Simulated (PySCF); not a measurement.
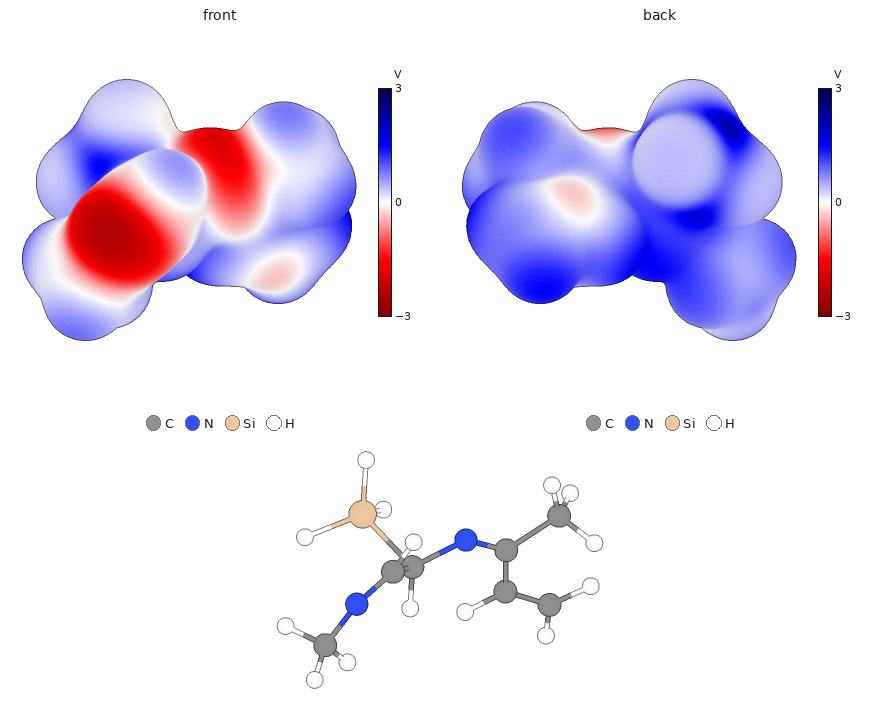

Figure. C₇H₁₄N₂Si (SMILES C=C/C(C)=N\[C@H]([SiH3])/C=N\C). The electrostatic potential painted on the density surface at 0.004 e/bohr³, seen from the front and from behind; the colour scale runs from red (negative) to blue (positive). The bare structure is drawn below in the same view.

Geometry: GFN2-xTB.

The calculation used PBE0/pcSseg-1, SCF density, gas phase, non-relativistic in PySCF 2.14.0.

```xyz
24

C    -2.5085   -1.5080   -1.9047
C    -1.4904   -1.0153   -1.2074
C    -1.5849   -0.4543    0.1408
C    -2.9013   -0.5628    0.8566
N    -0.6509    0.1213    0.7848
C     0.6671    0.3506    0.3249
Si    1.7054   -1.0590    1.1414
C     1.1563    1.6463    0.8782
N     2.0850    2.3968    0.4855
C     2.9074    2.1019   -0.6512
H    -3.5163   -1.5233   -1.5274
H    -2.3684   -1.9134   -2.8932
H    -0.5022   -1.0308   -1.6496
H    -3.6646    0.0089    0.3314
H    -2.7916   -0.1652    1.8609
H    -3.2230   -1.6010    0.9114
H     0.8030    0.3185   -0.7655
H     1.1875   -2.3178    0.6017
H     1.5116   -0.9859    2.5833
H     3.1099   -0.8861    0.7710
H     0.6153    1.9777    1.7585
H     3.2418    3.0528   -1.0676
H     3.7891    1.5487   -0.3209
H     2.4109    1.5193   -1.4353
```

Describe the electrostatic potential map.

Answer. The most negative region (about −2.4 V) lies over N9, the most positive (about +1.8 V) over Si7. N9 is a likely acceptor of a hydrogen bond.

Run time: the PBE0/pcSseg-1 NMR shielding run behind this (24 atoms in its input) took 2 min (wall time) on one thread of Arm Neoverse N1, with a peak memory of 1.1 GiB. The host was shared, so the time is rough.
